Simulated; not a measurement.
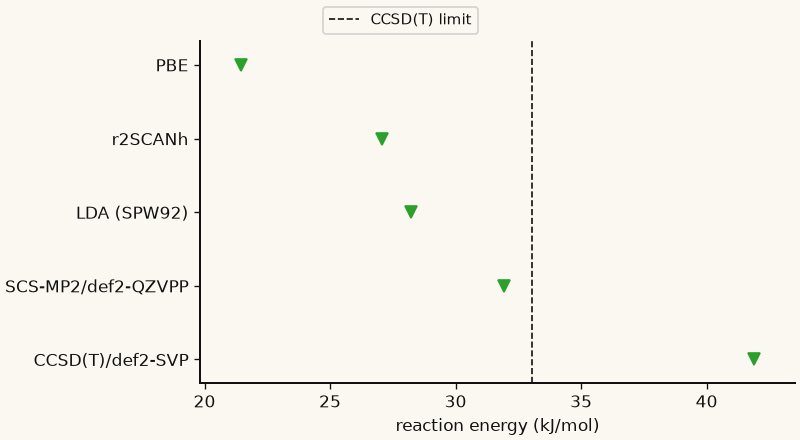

Electronic reaction energy of C₂H₅FTe (CC(F)[TeH]) + HCl (Cl) → CH₂ClFTe (FC(Cl)[TeH]) + CH₄ (C) (SMILES in brackets) at several levels (functionals in def2-TZVPP unless a basis is named), isolated molecules at PBE0-D4 triple-zeta geometries, minima by their frequencies, no zero-point or thermal terms. The line is frozen-core CCSD(T) at the basis limit (MP2 extrapolated from triple and quadruple zeta, plus CCSD(T) less MP2 in a smaller set). The distance of SCS-MP2/def2-QZVPP and CCSD(T)/def2-SVP to the limit includes basis error. Core potentials past Kr.

Q: Which level comes closest to the line (CCSD(T) limit), and which misses most?

A: Closest SCS-MP2/def2-QZVPP (31.9 kJ/mol), against 33.1 kJ/mol; farthest PBE (21.5 kJ/mol).

Q: What range do the values span, the line included?

A: From 21.5 kJ/mol (PBE) to 41.9 kJ/mol (CCSD(T)/def2-SVP).

Caveats: outer-core shells are correlated without core-valence functions, which makes the correlated values less sure; spin-orbit coupling is left out, and with Te it can shift these values.
